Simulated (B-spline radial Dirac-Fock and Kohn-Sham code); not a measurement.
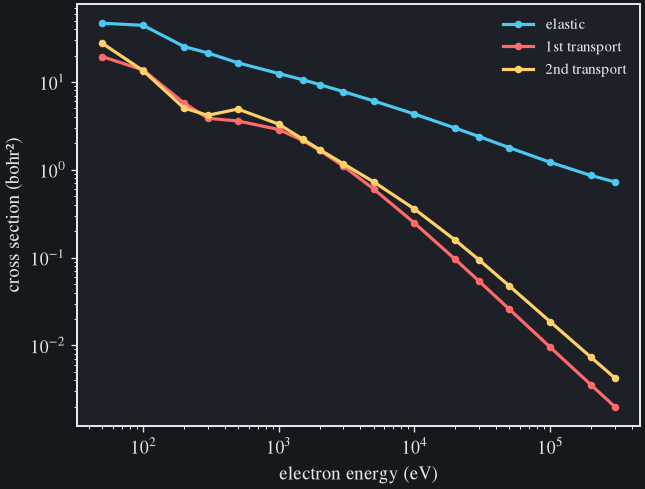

Integrated elastic and transport cross sections for electrons against energy. System: the flerovium atom. Computed with a B-spline radial code: Dirac partial waves in the static Dirac–Fock field with Furness–McCarthy exchange, no polarisation or absorption.

Question: Why does the transport cross section fall faster?

Answer: It weights each event by 1 − cos θ, and fast electrons are deflected by small angles: at 300 keV it is 360 times smaller than the elastic one.
